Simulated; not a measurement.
## Sensitivity of the G0W0 gap of SiC (honeycomb monolayer)

A base run on SiC (honeycomb monolayer), then changed inputs.

Method: G0W0 on PBE, plane waves, PAW.

In doubt: GW ran without a cut-off Coulomb interaction for the vacuum (step 4), so the values of those runs are not to be relied on.

### Step 1. Starting point

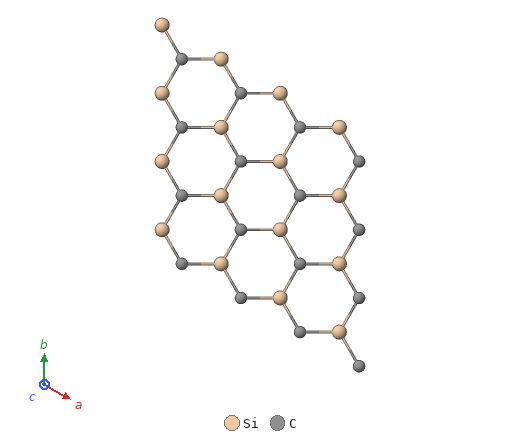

The cell as given, from above (silicon light orange, carbon grey). 4×4×1 cells are drawn.

The cell holds 2 atoms: 1 Si and 1 C. Cell: a = 3.097 Å, b = 3.097 Å, c = 23.200 Å, α = 90.0°, β = 90.0°, γ = 120.0°. Vacuum lies along c.

The structure was relaxed with PBE. The runs that relaxed it are not among those shown. The default PAW set here is soft_2. Its files were made with PBE. The Coulomb interaction is cut off across the vacuum.

### Step 2. The base run: 6×6×1 mesh, 234 empty bands, screening to 66 eV

Now the one-shot GW correction: screening in the RPA, then the self-energy of the levels asked for.

Contents of input.yaml:

```yaml
crystal:
  lattice:
    - [3.0965798456, 0.0, 0.0]
    - [-1.5482899228, 2.6817168112, 0.0]
    - [0.0, 0.0, 23.2]
  atoms:
    - { symbol: Si, position: [0.3333333333, 0.6666666667, 0.4999996192] }
    - { symbol: C, position: [0.6666666667, 0.3333333333, 0.5000003808] }
  periodic: [true, true, false]
kpoints:
  mp_grid: { grid: [6, 6, 1] }
hamiltonian:
  xc: pbe
scf:
  occupations: { method: fixed }
gw:
  n_empty_bands: 234
  ecut_chi: 66.0
  qp_bands: [v2, c2]
  qp_kpoints: band_edges
  screening: { model: contour_deformation }
```

On the command line:

```
> dft run input.yaml --threads 3 --pin off --max-ram 64512MiB --backend cuda --events-out ev --progress --plain --runs-dir out --devices 1 --max-vram 24GiB  # rebuilt from the run's record
```

Numbers of over 12 decimals in the logs are rounded to 6 here.

Log:

```text
Warning: the atoms were moved onto the symmetric positions of the space group found under crystal.symmetry.tolerance 1.0e-5 (fractional; no operation is sought that the atoms, as they stand in a round, miss by more than twice it, and no atom is moved by as much as it), and the run uses the moved positions. Before a round's move an operation carried an atom to 1.77e-5 Å from where it should land, the largest such dist [...]
GPUs: using 1 of 1 available (devices: 1).
Engine: dft, x86_64-unknown-linux-gnu
Pseudopotentials: kind: paw
Pseudopotential: Si, paw, valence charge 4, recommended cutoff 420 eV (normal), Si.paw
Pseudopotential: C, paw, valence charge 4, recommended cutoff 420 eV (normal), C.paw
Functional definition: PBE
  parameter kappa = 0.804
  parameter beta = 0.066725
  exchange = pbe_x(kappa = kappa, mu = beta*pi^2/3)
  correlation = pbe_c(beta = beta)
device memory: the entry about to start is reckoned to put 1.2 GiB on a device that reports 51.1 GiB free (of which the cap on the GPU budget leaves the run 24.0 GiB)
GPU FFT provider: cuFFT
GPU libraries: cuBLAS 13.8.2, cuFFT 12.4.0, cuSOLVER 12.3.4
Crystal: 2 atoms, lattice volume = 192.656 Å³
Basis set: ecut = 420 eV, 3737 PW (Γ)
Bands: 8, of which v1, the nominal top of the filled ones, is band 4 counted from 1 (3 counted from 0)
Symmetry: 12 space group operations
Space group: P-6m2 (ITA 187), of the structure as read, at distance tolerance 5.8e-5 Å
k-points: 7 of 36 (time reversal used)
Non-local potential: Si, projectors of the file, l = 0: 2, l = 1: 2, l = 2: 2
Non-local potential: C, projectors of the file, l = 0: 2, l = 1: 2, l = 2: 1
PAW form: soft (Blöchl's): semilocal exchange-correlation on the pseudo side does not see the compensation charge
PAW one-centre angular grid: Si, 110 points (default); XC on 64 Gauss nodes
PAW one-centre angular grid: C, 110 points (default); XC on 64 Gauss nodes
Initial density: superposition of atomic densities (neutral atoms: chi_scale 0, normalization atom), corrected by the library's trained network
Initial wavefunctions: pseudopotential atomic-orbital guess
GPU buffer pool allocated for 92160 grid points (all kernels)
GPU transforms: local potential and band sums: pruned to the plane-wave sphere, on 24×24×160
Functional: x = pbe(κ = 0.804, μ = 0.219515), c = pbe(β = 0.066725)
SCF iter   1: F=—  HF=-886.148919 eV  |F-HF|=—  |Δ(HF+E_count)|=         —  Δρ=1.07e-3  dr2=2.35e-3  ethr=1.77e-3  ⟨swp⟩=6.7  Hψ=486  notcnv=0  defer=13
preconditioner: auto → none  [insulator: Δε(μ)=2.539 eV  Ē_g=11.390 eV  n_scr=10 (ndim 8)  ℏωp=7.6 eV  f_vac=0.786  ε∞_Penn≈1.4]
SCF iter   2: F=—  HF=-886.149904 eV  |F-HF|=—  |Δ(HF+E_count)|=   9.85e-4  Δρ=5.00e-4  dr2=4.13e-4  ethr=2.94e-5  ⟨swp⟩=3.6  Hψ=182  notcnv=0  defer=14
[...]
E_local      = -3743.810912  (includes V_loc(G=0)·N_el)
  E_nonlocal   = 52.671572
  E_hartree    = 1795.062459
  E_xc         = -103.404559
  E_vxc        = -106.392036  (∫ρ·V_xc dr)
  E_paw        = -612.036379  (= ΣΔE_a)
  E_vpaw       = -9.128419  (= ΣTr[D̂ρ^β])
  E_aug_tail   = 0.000014  (compensation charges beyond the density's cutoff)
  E_ewald      = 1593.918881
  E_smearing   = -0.000000  (= −TS)
  E_closure    = 0.000000  (closes the sum)
  Σ components = -886.150422   (vs F -886.150422, Δ=0.00e0)
--- Band table (eV; the first three rows and the last of 7) ---
  k-point 0: bands = ["-18.7146", "-8.7904", "-6.3615", "-6.3615", "-1.9668 (-1.9668°)", "-0.3147 (-0.3261°)", "0.2567", "0.8136"]
  k-point 1: bands = ["-18.2618", "-8.3159", "-8.0656", "-6.8335", "-1.3373 (-1.3373°)", "0.1810 (0.1739°)", "0.7490", "1.2950"]
  k-point 2: bands = ["-16.9889", "-11.0277", "-7.5779", "-6.9831", "-0.8810", "-0.6255", "1.0544", "2.1403"]
  k-point 6: bands = ["-15.1747", "-12.2969", "-10.6816", "-5.0291", "-2.4719", "1.8833", "2.1930", "3.7750"]
  ° read free of the cell's end (the report's vacuum.weakly_bound_levels)
--- G₀W₀: contour deformation, 6 samples at zero and on the imaginary axis and 2 off it, 36 q-points, 234 empty bands' worth ---
  eigenvalues of the whole cell's RPA ε∞ on this k-mesh (on a slab, of 1 + 4πα/V) = 1.1081, 2.1404, 2.1404; static W/v taken at q = 0 is 0.651047
  gw.qp_kpoints: band_edges: 5 of 7 stored k-points solved, in 1 pass; an edge of the gap read off the rows below is read off those points alone
    valence top: of the k-points left out ik 5 came nearest to being solved in a further pass, in band 4 (counted from 1, as in the quasiparticle table): it holds the edge there only if its correction is more favourable than any solved in that band by at least 0.843 eV; those differ by 0.214 eV
    conduction bottom: of the k-points left out ik 5 came nearest to being solved in a further pass, in band 5 (counted from 1, as in the quasiparticle table): it holds the edge there only if its correction is more favourable than any solved in that band by at least 0.444 eV; those differ by 0.418 eV
    ik  band        ε_KS         Σx   Σc(E_QP)       V_xc       Z   E_QP_lin       E_QP  E_QP is
     0     3     -6.3615   -19.3315     2.5961   -16.1323  0.7377    -6.9749    -6.9645  root
     0     4     -6.3615   -19.3315     2.5961   -16.1323  0.7377    -6.9749    -6.9645  root
     0     5     -1.9668    -3.5449    -2.7491    -6.8545  0.8012    -1.3980    -1.4062  root
     0     6     -0.3147    -0.7497    -1.2366    -2.1765  0.8858    -0.1239    -0.1246  root
     1     3     -8.0656   -19.4526     3.0805   -15.6781  0.7108    -8.7812    -8.7596  root
     1     4     -6.8335   -19.2913     2.7087   -15.9326  0.7331    -7.4964    -7.4835  root
     1     5     -1.3373    -3.3922    -2.7988    -6.7627  0.7969    -0.7564    -0.7656  root
     1     6      0.1810    -1.2010    -1.5027    -2.9903  0.8646     0.4695     0.4676  root
[...]
6     3    -10.6816   -18.5811     3.9175   -13.8831  0.6788   -11.5232   -11.4621  root
     6     4     -5.0291   -15.3933     1.4254   -13.3584  0.7366    -5.6487    -5.6386  root
     6     5     -2.4719    -6.5861    -3.4123   -10.7395  0.7523    -1.7144    -1.7307  root
     6     6      1.8833    -3.1336    -3.7195    -7.4324  0.7282     2.4322     2.4626  root
[key lines of the parts left out:]
SCF converged after 6 iterations
Free energy (F): -886.150422 eV
Fermi energy:    -5.029061 eV
```

The job ended after 6.2 s (1 × NVIDIA H100 80GB HBM3 (shared by 3 runs) with 3 threads of AMD EPYC 7R13 (Zen 3), shared host; peak memory 1.2 GiB; 7.6 s of CPU time).

This step gave:

- bands summed: 238
- plane waves in the screening matrix: 223
- q-points in the mesh: 36
- G0W0 gap on the mesh: 3.888 eV
- k of the valence top: 0.3333, 0.3333, 0
- k of the conduction bottom: 0, -0.5, 0
- starting gap on the mesh: 2.543 eV
- Z at the valence top: 0.7366
- Z at the conduction bottom: 0.7604
- least direct G0W0 gap on the computed points: 3.908 eV

The gap on the mesh goes from 2.54 eV to 3.89 eV, a correction of +1.34 eV. Between the two edge states, bare exchange in place of the xc potential would open the gap by 6.02 eV, and correlation takes back 4.68 eV.

### Step 3. Variant: taller cell

The cell differs from the one that the last finished run ended in (c 23.200 → 35.200 Å).

Contents of input.yaml:

```yaml
crystal:
  lattice:
    - [3.0965798456, 0.0, 0.0]
    - [-1.5482899228, 2.6817168112, 0.0]
    - [0.0, 0.0, 35.2]
  atoms:
    - { symbol: Si, position: [0.3333333333, 0.6666666667, 0.499999749] }
    - { symbol: C, position: [0.6666666667, 0.3333333333, 0.500000251] }
  periodic: [true, true, false]
kpoints:
  mp_grid: { grid: [6, 6, 1] }
hamiltonian:
  xc: pbe
scf:
  occupations: { method: fixed }
gw:
  n_empty_bands: 355
  ecut_chi: 66.0
  qp_bands: [v2, c2]
  qp_kpoints: band_edges
  screening: { model: contour_deformation }
```

Log:

```text
[...]
GPUs: using 1 of 1 available (devices: 1).
[...]
GPU FFT provider: cuFFT
GPU libraries: cuBLAS 13.8.2, cuFFT 12.4.0, cuSOLVER 12.3.4
Crystal: 2 atoms, lattice volume = 292.306 Å³
Basis set: ecut = 420 eV, 5673 PW (Γ)
Bands: 8, of which v1, the nominal top of the filled ones, is band 4 counted from 1 (3 counted from 0)
[... 1 set-up line as in the run before ...]
[...]
k-points: 7 of 36 (time reversal used)
[...]
GPU buffer pool allocated for 138240 grid points (all kernels)
[...]
SCF iter   1: F=—  HF=-886.148824 eV  |F-HF|=—  |Δ(HF+E_count)|=         —  Δρ=8.64e-4  dr2=2.37e-3  ethr=1.77e-3  ⟨swp⟩=7.3  Hψ=518  notcnv=0  defer=12
[...]
SCF iter   7: F=-886.150427 eV  HF=-886.150427 eV  |F-HF|=7.46e-10  |Δ(HF+E_count)|=   7.87e-8  Δρ=6.66e-7  dr2=1.68e-9  ethr=1.25e-9  ⟨swp⟩=14.7  Hψ=486  notcnv=0
SCF 1 converged in 7 iterations: F = -886.150427 eV  dr2 = 1.68e-9
[...]
NSCF: frozen V_eff on 7 k-points
[...]
G₀W₀ screening: q 1/7
[... further progress lines ...]
SCF converged after 7 iterations
Free energy (F): -886.150427 eV
[...]
Internal energy: -886.150427 eV  (E = F + TS)
E sigma→0 (E₀):  -886.150427 eV
Fermi energy:    -5.029012 eV
[...]
--- Band table (eV; the first three rows and the last of 7) ---
[...]
° read free of the cell's end (the report's vacuum.weakly_bound_levels)
[...]
0     3     -6.3615   -19.3315     2.5946   -16.1323  0.7377    -6.9765    -6.9660  root
     0     4     -6.3615   -19.3315     2.5946   -16.1323  0.7377    -6.9765    -6.9660  root
     0     5     -1.9667    -3.5447    -2.7496    -6.8540  0.8012    -1.3988    -1.4070  root
     0     6     -0.3293    -0.6983    -1.1707    -2.0399  0.8907    -0.1580    -0.1586  root
     1     3     -8.0656   -19.4525     3.0792   -15.6781  0.7108    -8.7825    -8.7608  root
     1     4     -6.8335   -19.2913     2.7071   -15.9326  0.7331    -7.4980    -7.4851  root
     1     5     -1.3373    -3.3920    -2.7993    -6.7620  0.7969    -0.7573    -0.7665  root
     1     6      0.1716    -1.1462    -1.4482    -2.8651  0.8685     0.4438     0.4422  root
[...]
6     3    -10.6816   -18.5811     3.9168   -13.8831  0.6786   -11.5240   -11.4629  root
     6     4     -5.0290   -15.3932     1.4233   -13.3582  0.7366    -5.6508    -5.6407  root
     6     5     -2.4719    -6.5861    -3.4135   -10.7395  0.7523    -1.7158    -1.7320  root
     6     6      1.8833    -3.1336    -3.7215    -7.4323  0.7284     2.4309     2.4605  root
```

It took 6.8 s on 1 × NVIDIA H100 80GB HBM3 (shared by 3 runs) with 3 threads; peak memory 1.5 GiB; 11 s of CPU time.

The G0W0 gap on the mesh is 3.889 eV.

Against the base:

| setting | base | variant |
| --- | --- | --- |
| empty bands | 234 | 355 |
| cell height (Å) | 23.2 | 35.2 |

| quantity | variant | base |
| --- | --- | --- |
| starting gap on the mesh | 2.543 | 2.543 |
| G0W0 gap on the mesh | 3.889 | 3.888 |
| least direct G0W0 gap on the computed points | 3.909 | 3.908 |
| Z at the valence top | 0.737 | 0.737 |
| Z at the conduction bottom | 0.760 | 0.760 |

### Step 4. Variant: repeated sheets, Coulomb interaction not cut

The cell differs from the one that the last finished run ended in (c 35.200 → 12.000 Å).

Contents of input.yaml:

```yaml
crystal:
  lattice:
    - [3.0965798456, 0.0, 0.0]
    - [-1.5482899228, 2.6817168112, 0.0]
    - [0.0, 0.0, 12.0]
  atoms:
    - { symbol: Si, position: [0.3333333333, 0.6666666667, 0.4999992637] }
    - { symbol: C, position: [0.6666666667, 0.3333333333, 0.5000007363] }
  periodic: [true, true, true]
kpoints:
  mp_grid: { grid: [6, 6, 1] }
hamiltonian:
  xc: pbe
scf:
  occupations: { method: fixed }
gw:
  n_empty_bands: 121
  ecut_chi: 66.0
  qp_bands: [v2, c2]
  qp_kpoints: band_edges
  screening: { model: contour_deformation }
```

Log:

```text
[...]
GPUs: using 1 of 1 available (devices: 1).
[...]
GPU FFT provider: cuFFT
GPU libraries: cuBLAS 13.8.2, cuFFT 12.4.0, cuSOLVER 12.3.4
Crystal: 2 atoms, lattice volume = 99.650 Å³
Basis set: ecut = 420 eV, 1925 PW (Γ)
Bands: 8, of which v1, the nominal top of the filled ones, is band 4 counted from 1 (3 counted from 0)
[... 1 set-up line as in the run before ...]
[...]
k-points: 7 of 36 (time reversal used)
[...]
GPU buffer pool allocated for 46656 grid points (all kernels)
[...]
SCF iter   1: F=—  HF=-886.149044 eV  |F-HF|=—  |Δ(HF+E_count)|=         —  Δρ=1.58e-3  dr2=2.51e-3  ethr=1.77e-3  ⟨swp⟩=5.4  Hψ=439  notcnv=0  defer=13
[...]
SCF iter   6: F=-886.150461 eV  HF=-886.150461 eV  |F-HF|=2.50e-9  |Δ(HF+E_count)|=   8.26e-7  Δρ=3.11e-6  dr2=1.09e-8  ethr=1.25e-9  ⟨swp⟩=7.7  Hψ=357  notcnv=0
SCF 1 converged in 6 iterations: F = -886.150461 eV  dr2 = 1.09e-8
[...]
G₀W₀ screening: q 1/7
[... further progress lines ...]
[...]
SCF converged after 6 iterations
Free energy (F): -886.150461 eV
[...]
Internal energy: -886.150461 eV  (E = F + TS)
E sigma→0 (E₀):  -886.150461 eV
Fermi energy:    -1.994116 eV
[...]
--- Band table (eV; the first three rows and the last of 7) ---
[...]
bands read: the sum over 125 bands ends inside a degenerate multiplet in 1 slot, whose members it reads at an even weight; the widest, k=0: bands 125 to 126 (counted from 1) at 1/2 each
[...]
0     3     -3.3267   -19.3291     2.6986   -16.1323  0.7351    -3.8317    -3.8249  root
     0     4     -3.3267   -19.3291     2.6986   -16.1323  0.7351    -3.8317    -3.8249  root
     0     5      1.0504    -3.4163    -2.8218    -6.6925  0.7980     1.5100     1.5048  root
     0     6      3.0218    -1.2364    -1.8611    -3.3385  0.8440     3.2641     3.2628  root
     1     3     -5.0309   -19.4582     3.1825   -15.6781  0.7080    -5.6438    -5.6285  root
     1     4     -3.7988   -19.2904     2.8110   -15.9326  0.7305    -4.3543    -4.3455  root
     1     5      1.6788    -3.2607    -2.8664    -6.5906  0.7939     2.1481     2.1423  root
     1     6      3.4504    -1.8871    -2.1819    -4.4182  0.8185     3.8017     3.7996  root
[...]
6     3     -7.6468   -18.5949     4.0142   -13.8830  0.6748    -8.3916    -8.3445  root
     6     4     -1.9941   -15.3980     1.5267   -13.3578  0.7338    -2.5143    -2.5075  root
     6     5      0.5630    -6.5872    -3.4921   -10.7393  0.7491     1.2353     1.2230  root
     6     6      4.9183    -3.1264    -3.8162    -7.4345  0.7445     5.4126     5.4102  root
```

The job ended after 3.7 s (1 × NVIDIA H100 80GB HBM3 (shared by 3 runs) with 3 threads; peak memory 1.1 GiB).

Against the base:

| setting | base | variant |
| --- | --- | --- |
| empty bands | 234 | 121 |
| cell height (Å) | 23.2 | 12.0 |
| Coulomb cut-off | across the vacuum | none |

| quantity | variant | base |
| --- | --- | --- |
| starting gap on the mesh | 2.543 | 2.543 |
| G0W0 gap on the mesh | 3.710 | 3.888 |
| least direct G0W0 gap on the computed points | 3.731 | 3.908 |
| Z at the valence top | 0.734 | 0.737 |
| Z at the conduction bottom | 0.757 | 0.760 |

### Step 5. Outcome

```
base                                         : 3.89 eV, 6.2 s
taller cell                                  : 3.89 eV, 6.8 s
repeated sheets, Coulomb interaction not cut : 3.71 eV, 3.7 s
```

Taller cell: the gap moves by +0.001 eV. The variant differs from the base in empty bands and cell height together, so the change can't be laid to one of them. Repeated sheets, Coulomb interaction not cut: the gap moves by −0.18 eV; such settings are too crude to quote. The variant differs from the base in empty bands, cell height and Coulomb cut-off together, so the change can't be laid to one of them. All runs here use a coarse mesh and modest cutoffs; they test settings and are not final values. The mesh in the plane is coarse for a sheet; gap and any exciton binding can still move on denser ones.

[Paths, hosts, dates, memory and timing lines, banners, echoed tables and standing remarks are left out of the program output.]

[Logs are printed without paths, hosts, clocks, repeated set-up lines and the standing remarks that a program may print on its own settings, such as how far it seeks lower states.]

[Runs of the session that timed out or met a known fault of the program may be left out.]

[Cells called generated may have been cut or substituted from an entry of the Crystallography Open Database or the Materials Project.]

[Hosts, paths, dates, database ids (printed as entryN), source tags and the programs' standing remarks are cut or masked in the printed files.]
